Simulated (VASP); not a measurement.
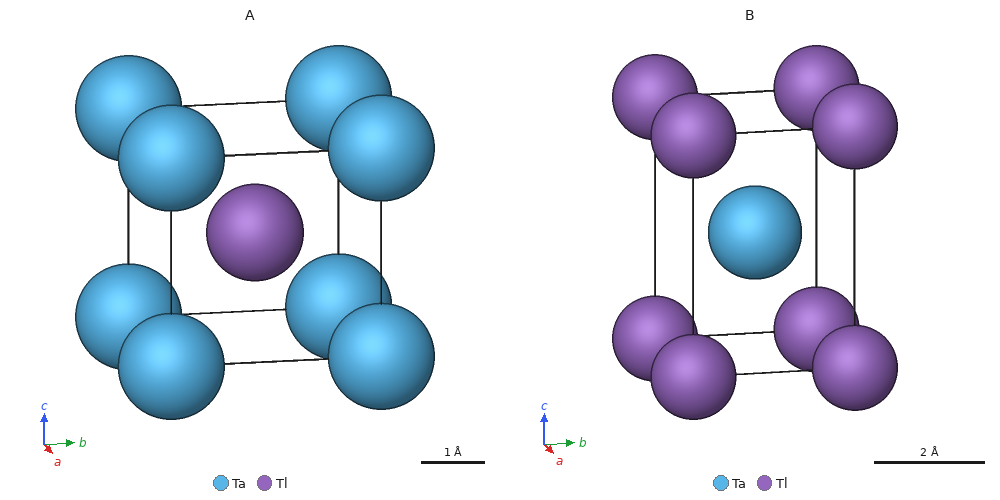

Two structures of TaTl, each relaxed (cell and atoms) at zero pressure; conventional cells in solid outline, small ones repeated, each panel with its own scale. Alike in all runs: VASP 6.6.1; functional PBE; VASP's PAW PBE potentials, release 64 (Ta_pv, Tl_d); cutoff 600 eV; occupations methfessel-paxton, width 0.1 eV; no spin polarisation; no spin-orbit coupling.

Give the type and space group of each panel.

Answer. A: caesium chloride (CsCl, B2) type, Pm-3m; B: CuAu (L1₀) type, P4/mmm.

Rank them by energy, lowest first.

Answer. B, then A (+171 meV/atom), static energies at zero smearing.

Collect the results in a table.

Answer.
| panel | space group | E − E(lowest) (meV/atom) | volume (Å³/atom) |
| --- | --- | --- | --- |
| B | P4/mmm | 0 | 20.7 |
| A | Pm-3m | 171 | 20.3 |

The starts are database entries or structure types tried for this composition, and the most stable form need not be among them.

Caveat: spin-orbit coupling is left out, which matters for Ta and Tl, in volumes and forces too.

Run times: of two timed runs behind this (PBE cell relaxation; inputs of 2 atoms), the shorter took 42 s of wall time and the longer 2.7 min, on one MPI rank of Intel Xeon 6975P-C (Granite Rapids). Launch command: `mpirun -np 1 vasp_std > vasp.out`. The hosts were shared, so the times are rough.
